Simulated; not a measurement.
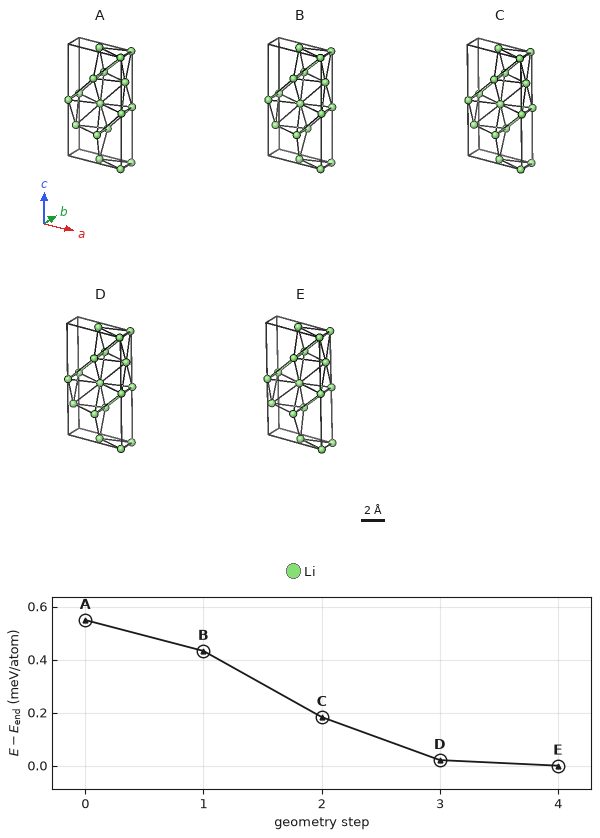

Frames of a relaxation of a crystal of Li (a generated structure, set up in Cm), marked on the history of the run. The picture is a ball-and-stick view of the conventional cell (2 times the calculation's cell), seen slightly off an axis. Lengths and directions refer to the drawn axes.

Computed with DFT PBE, scalar-relativistic, plane waves, PAW. Set-up: plane-wave cutoff 420 eV; k-point mesh 18 × 18 × 6; occupations gaussian; smearing width 0.1 eV; no spin polarisation; cell and atoms relaxed; force threshold 0.01 eV/Å; at most 80 steps.

> Describe the path.

The run was cut off at its time limit before the relaxation converged, so the last structure is only a point on the way. A Li atom moves most relative to the cell: 0.32 Å along −a. The drawn cell changes as follows: a 5.085 → 5.129 Å (+0.9 %), b 3.178 → 3.168 Å (−0.3 %), c 10.198 → 10.227 Å (+0.3 %), β 100.8° → 103.2°; the volume changes by −0.1 %. Among the contacts that change: Li–Li 3.438 → 3.093 Å, Li–Li 3.116 → 3.270 Å, Li–Li 3.294 → 3.150 Å, Li–Li 3.146 → 3.222 Å. The space group stays Cm (No. 8). The energy falls by 0.5 meV per atom in 4 geometry steps. The largest force component goes from 0.0084 to 0.031 eV/Å. Pressure: −0.01 GPa at the start and −0.01 GPa at the end. The run took 11 min on 1 thread of Arm Neoverse N1, on a shared host, peak memory 0.84 GiB. From step 0 to 1: a Li atom moves most (0.02 Å), energy −0.1 meV per atom. From step 1 to 2: a Li atom moves most (0.13 Å), volume −0.2 %, energy −0.2 meV per atom. From step 2 to 3: a Li atom moves most (0.06 Å), energy −0.2 meV per atom. From step 3 to 4: a Li atom moves most (0.11 Å), energy 0.0 meV per atom.

```json
{"step": "0", "E − E(0), meV/atom": "0.00", "largest force component, eV/Å": "0.0084", "pressure, GPa": "-0.01", "volume, Å³/atom": "20.236"}
{"step": "1", "E − E(0), meV/atom": "-0.12", "largest force component, eV/Å": "0.0072", "pressure, GPa": "0.00", "volume, Å³/atom": "20.229"}
{"step": "2", "E − E(0), meV/atom": "-0.37", "largest force component, eV/Å": "0.0084", "pressure, GPa": "0.01", "volume, Å³/atom": "20.198"}
{"step": "3", "E − E(0), meV/atom": "-0.53", "largest force component, eV/Å": "0.0097", "pressure, GPa": "0.01", "volume, Å³/atom": "20.211"}
{"step": "4", "E − E(0), meV/atom": "-0.55", "largest force component, eV/Å": "0.0307", "pressure, GPa": "-0.01", "volume, Å³/atom": "20.226"}
```
